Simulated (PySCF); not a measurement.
C₅H₁₄GaN

```xyz
21

C    -1.4661    1.7275    0.5382
C    -1.6198    0.9347   -0.7518
C    -0.3813    0.1503   -1.1065
C    -0.4611   -1.1052   -1.9094
C    -0.1014   -1.1837   -0.4433
Ga    1.7321   -1.5986    0.1632
N     1.8799    0.0085    1.5934
H    -1.2543    1.0570    1.3881
H    -2.3741    2.2986    0.7855
H    -0.6365    2.4514    0.4643
H    -1.8788    1.6201   -1.5786
H    -2.4694    0.2362   -0.6574
H     0.4949    0.7842   -1.3106
H    -1.4564   -1.4442   -2.2159
H     0.3182   -1.2950   -2.6548
H    -0.9291   -1.5369    0.1875
H     2.8751   -1.1300   -0.8349
H     1.9982   -2.8261    1.1277
H     1.3090   -0.1739    2.4181
H     2.8332    0.1898    1.9064
H     1.5209    0.8574    1.1552
```

Geometry: PBE0-D3(BJ)/def2-SVP.

Computed with CAM-B3LYP/def2-SVPD, SCF density, gas phase in PySCF.

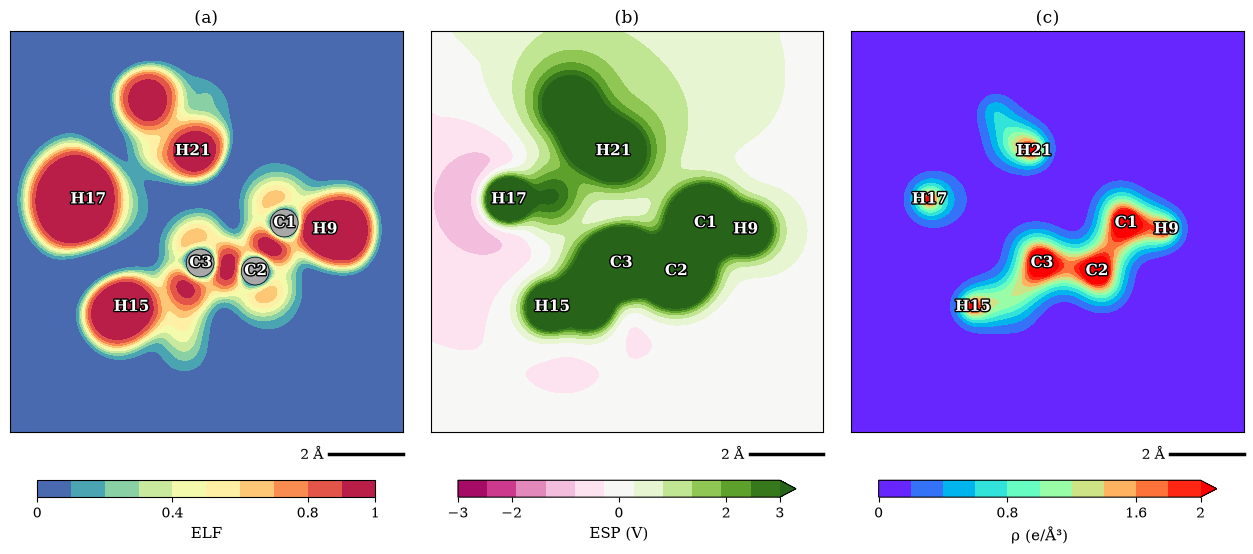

Figure 1. (a) electron localisation function; (b) molecular electrostatic potential; (c) electron density on the plane of atoms C2, C1 and H9. Grey discs cover the atomic cores in the ELF map.

Q: Interpret the plot.

A:
- The section cuts through C and H sites.
- C–C (1.52 Å): ρ is about 1.7 e/Å³ halfway; the ELF peaks at about 0.95 between the atoms; a shared electron pair.
- C–H (1.10 Å): ρ at the midpoint is about 1.9 e/Å³; the ELF climbs to about 1 towards the hydrogen, as it does in any bond to H: an ordinary covalent bond to hydrogen.
- In this plane, outside the dense part of the molecule, the potential is most negative (−1.1 V) near H17.

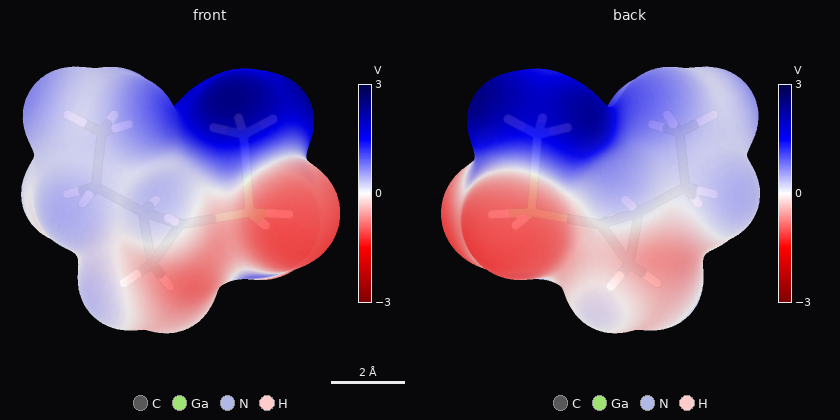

Figure 2. The molecular electrostatic potential painted on the density surface at 0.002 e/bohr³, seen from the front and from behind; the colour scale runs from red (negative) to blue (positive).

Q: Describe the electrostatic potential map.

A: The most negative region (about −1.1 V, or −25 kcal/mol for a unit charge) lies over H17 and H18, the most positive (about +2.5 V, or +58 kcal/mol for a unit charge) over H19 and H20.

Run time: the TDDFT CAM-B3LYP/def2-SVPD run behind this (21 atoms in its input) took 26 min of wall time on one thread of Intel Xeon at 2.5 GHz, with a peak memory of 1.3 GiB. The host was shared with other jobs.
